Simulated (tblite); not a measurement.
```xyz
10
charge 0, multiplicity 2
Cl    3.0160   -0.2074   -0.8486
Ge    1.3792    0.4044    0.3204
C     0.0141    1.4466   -0.6393
C    -1.1256    0.7838   -0.6763
C    -1.1456   -0.5541   -0.0566
C    -0.0249   -0.9877    0.5273
H     1.9388    1.0482    1.5791
H    -2.0340    1.1493   -1.1325
H    -2.0623   -1.1276   -0.0984
H     0.0531   -1.9510    1.0025
```

What structure does this define?

It has 10 atoms: 4 carbon, 4 hydrogen, 1 chlorine and 1 germanium (C₄H₄ClGe). As SMILES it reads `[Cl][Ge@H]1[C]=CC=[CH]1`. Among its groups: alkene. The point group is C1. It is an open-shell species. Coordination, clear cases only: 1 C bent; 3 C trigonal planar.

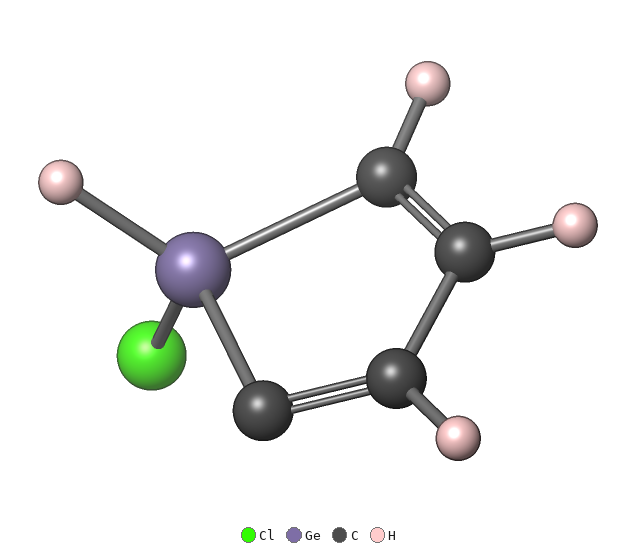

(Drawn from a calculation with tblite.)

Timing: the GFN2-xTB harmonic vibrations run behind this (10 atoms in its input) needed 0.27 s on one thread of Arm Neoverse V1, with a peak memory of 0.18 GiB. The host was shared, so the time is rough.
